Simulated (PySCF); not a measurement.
C6H11FOSi (SMILES F/C=C\O[SiH2]CC1CC1)

Input file:

```
{"job": {"kind": "nmr", "xc": "PBE0", "basis": "pcSseg-1"}, "charge": 0, "multiplicity": 1}
F      3.585234     1.294671     0.589444
C      4.036561     0.110642     0.123201
C      3.262568    -0.753834    -0.517100
O      1.971956    -0.642786    -0.811896
Si     0.772999     0.473223    -0.731990
C     -0.540627    -0.279512     0.418506
C     -1.863134     0.435023     0.301792
C     -2.791903     0.092993    -0.821232
C     -3.143948    -0.289767     0.586046
H      5.080596    -0.048004     0.331660
H      3.703712    -1.685869    -0.851196
H      0.327395     0.510935    -2.124995
H      1.182172     1.795152    -0.271251
H     -0.207078    -0.243879     1.459661
H     -0.684307    -1.334366     0.174566
H     -1.818657     1.477662     0.592583
H     -3.352569     0.883916    -1.295625
H     -2.493618    -0.692238    -1.499126
H     -3.945292     0.240457     1.078284
H     -3.087206    -1.333740     0.855936
```

Run with:

```sh
OMP_NUM_THREADS=1 python probes_run.py task.json out
```

Geometry: GFN2-xTB.

Level of theory: PySCF, PBE0/pcSseg-1, SCF density, gas phase, non-relativistic.

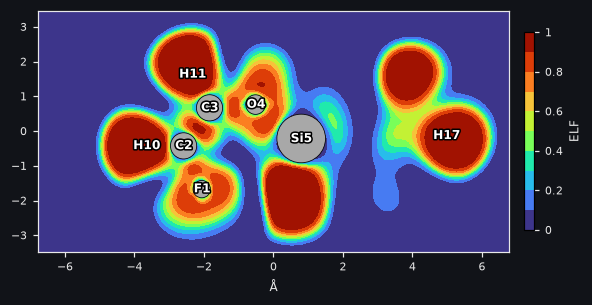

Figure 1. Electron localisation function on the plane of atoms C3, C2 and H10. Grey discs cover the atomic cores.

> What do the fields say about this system?

The plane passes through F, C, O, Si and H nuclei. C–C (1.33 Å): the ELF peaks at about 0.90 between the atoms: a short, multiple covalent bond. C–O (1.33 Å): the ELF peaks at about 0.90 between the atoms: a polar covalent bond. C–F (1.35 Å): the ELF peaks at about 0.85 between the atoms; a shared but strongly polarised pair. Si–O (1.64 Å): the ELF peaks at about 0.85 between the atoms (a polar covalent bond). C–H (1.08 Å): the ELF climbs to about 1 towards the hydrogen, as it does in any bond to H (an ordinary covalent bond to hydrogen). The ELF also peaks beside F1 and O4, away from the bonds: lone-pair regions.

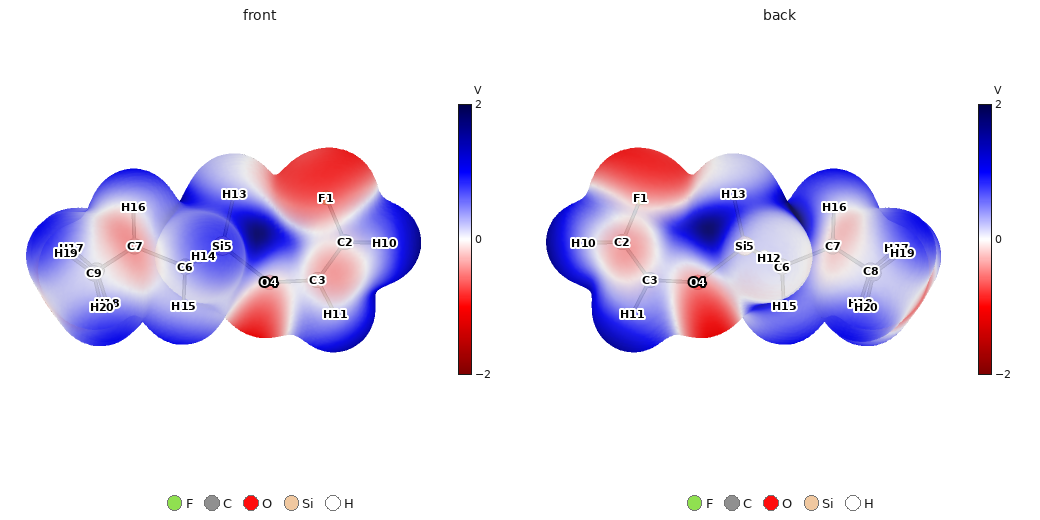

Figure 2. The electrostatic potential painted on the density surface at 0.004 e/bohr³, seen from the front and from behind; red is negative and blue positive.

> Where is the surface potential most negative and most positive?

The most negative region (about −1.0 V) lies over O4, the most positive (about +1.8 V) over Si5. O4 is a likely acceptor of a hydrogen bond.

Cost: the PBE0/pcSseg-1 NMR shielding run behind this (20 atoms in its input) took 32 s on one thread of AMD EPYC 9R45, with a peak memory of 0.96 GiB. The host was shared with other jobs.
